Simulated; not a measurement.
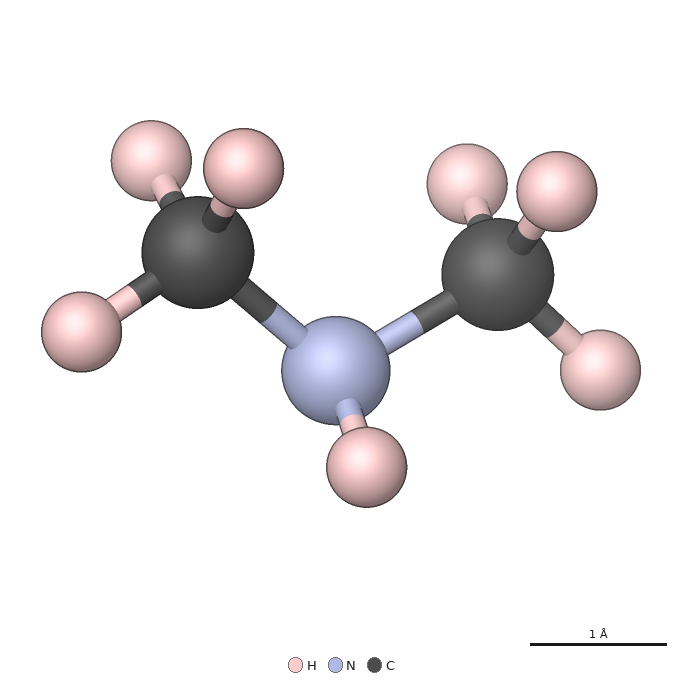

A ball-and-stick model of a molecule. Every bond is drawn as one stick, whatever its order.

The computed structure is the end point of a PBE0-D4/def2-TZVP optimisation.

Identify the structure.

Formula C₂H₇N. This geometry has Cs symmetry. Coordination: 1 N trigonal pyramidal; 2 C tetrahedral.

The parts below concern this one geometry. Atoms keep their numbers from picture to picture.

### Geometry

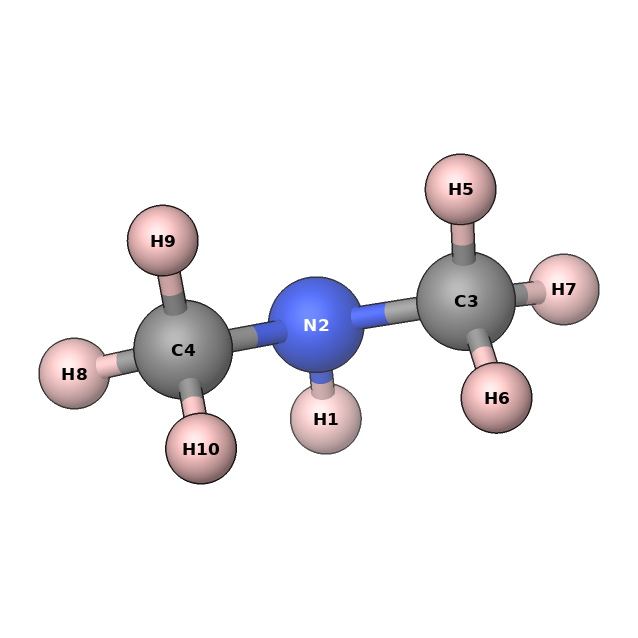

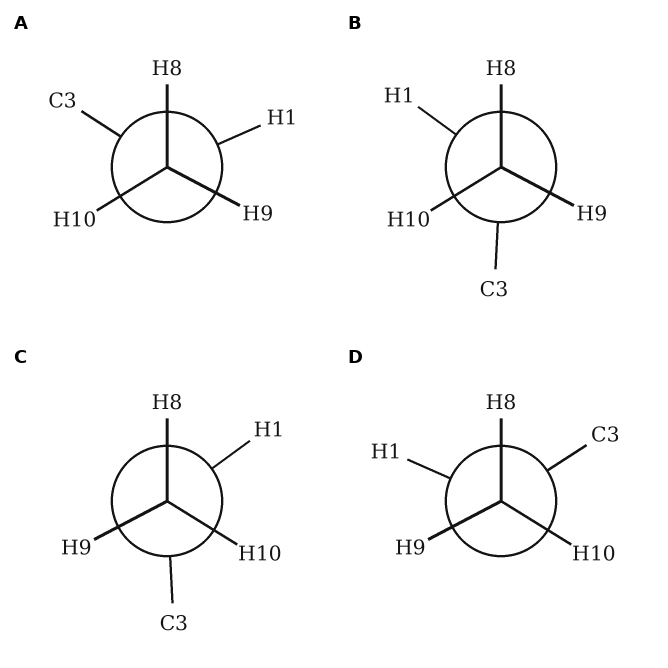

Depth is shown by fading: the farther an atom, the more it takes the colour of the background. Bonds that would overlap in a projection are set slightly apart.

Which Newman projection shows the view along C4–N2, with C4 in front?

B. The torsion angle H8–C4–N2–C3 is −177°, antiperiplanar (anti).

### Electronic properties

Properties computed with RKS r2SCAN-D4/def2-TZVPP.

Give the dispersion correction at this level.

−2.9 kJ/mol.

### Dipole moment

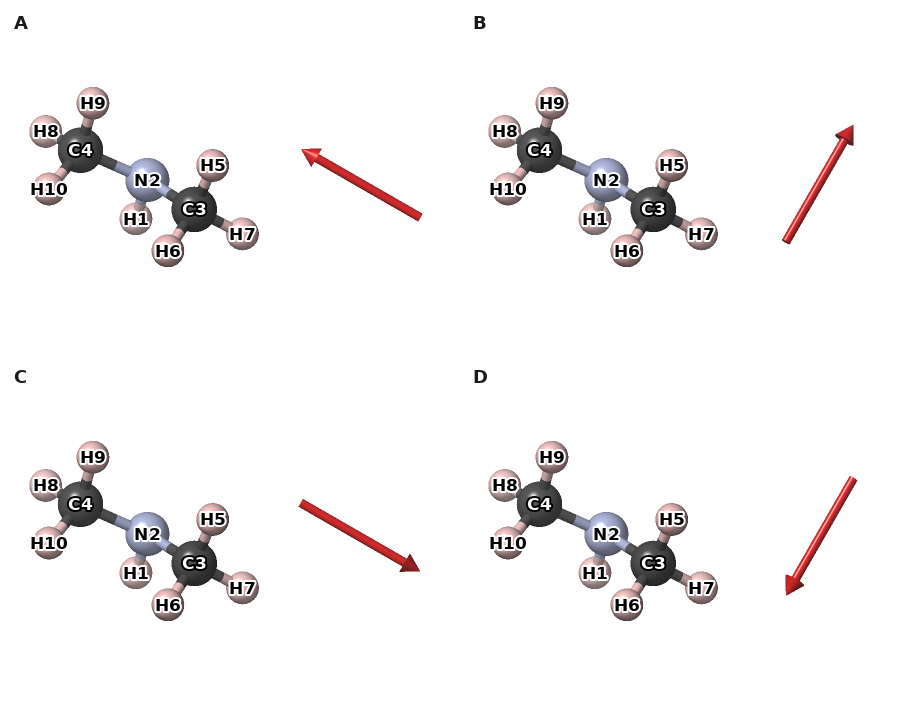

The same molecule four times, each with an arrow. Properties computed with RKS PBE0-D4/def2-TZVP.

Which arrow points along the dipole moment, from the negative to the positive end?

D. The dipole moment is 0.96 D; it points from the side of H5, H9 to the side of H6, H10 (the outermost atoms at the two ends).

### Vibrations

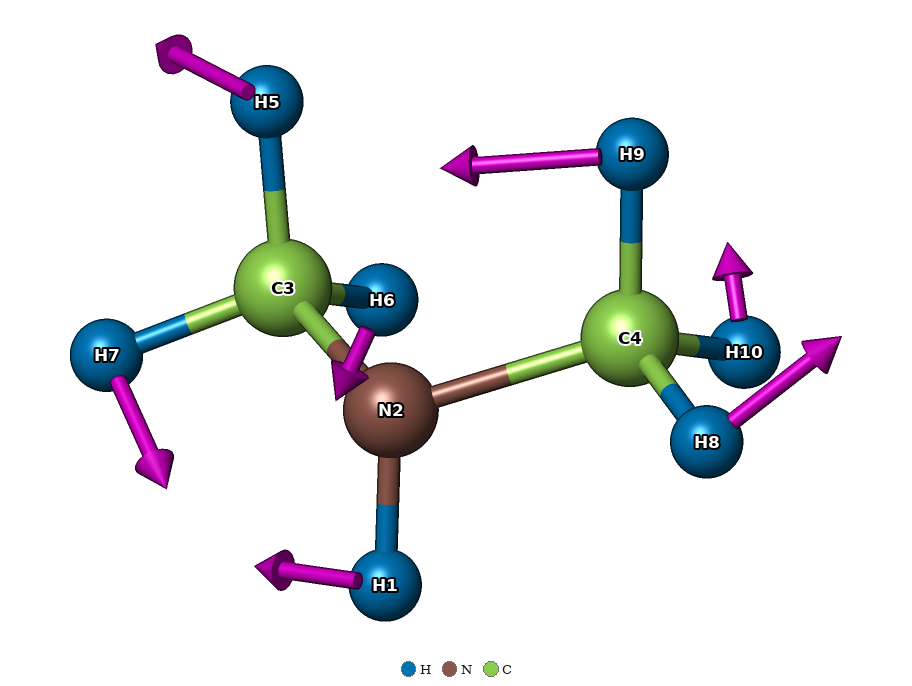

The arrows show one normal mode. Harmonic vibrations computed with RKS PBE0-D4/def2-TZVP at a stationary point of the same level.

What kind of motion is it?

Mostly H–C–N bending.

At what wavenumber does it lie?

1033 cm⁻¹; it is mode 6 of 24 counted from the lowest.

Wall times with 10 atoms in the input: r2SCAN-D4/def2-TZVPP, 2.2 s; PBE0-D4/def2-TZVP relaxation, 10 s; PBE0-D4/def2-TZVP vibrational analysis, 59 s. They ran on 2 threads of AMD EPYC 7R13. Launch command: `dft run in.yaml --threads 2 --pin off --events-out ev --progress --plain --max-ram 31744MiB --backend cpu`. The times give a sense of scale, and aren't a controlled comparison. The hosts were shared, and the program was a development build.
